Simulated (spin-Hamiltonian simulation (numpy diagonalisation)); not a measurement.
# Magnetic moment of Eu²⁺ against temperature and field

Computed from a spin Hamiltonian for Eu²⁺ in a powder, as isolated centres without exchange between them. Spin S = 7/2; g = 1.9925; no zero-field splitting. χ is taken as moment over field at 0.1 T.

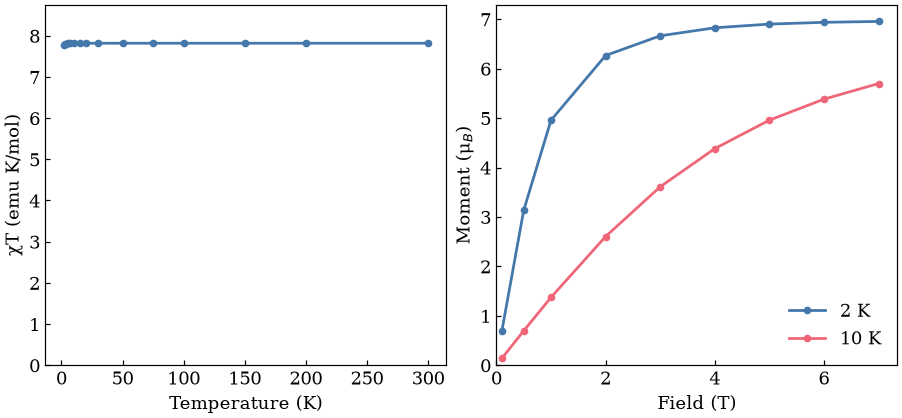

At 300 K χT is 7.819 emu K/mol, an effective moment of 7.91 μ_B. Free spins with S = 7/2 and these g values give the same: N_A μ_B² g² S(S + 1)/3k_B = 7.819. Down to 1.8 K it stays within 1 % of that value: Curie's law holds. At 2 K and 7 T the moment is 6.96 μ_B, close to the saturation value g S = 6.97 μ_B.
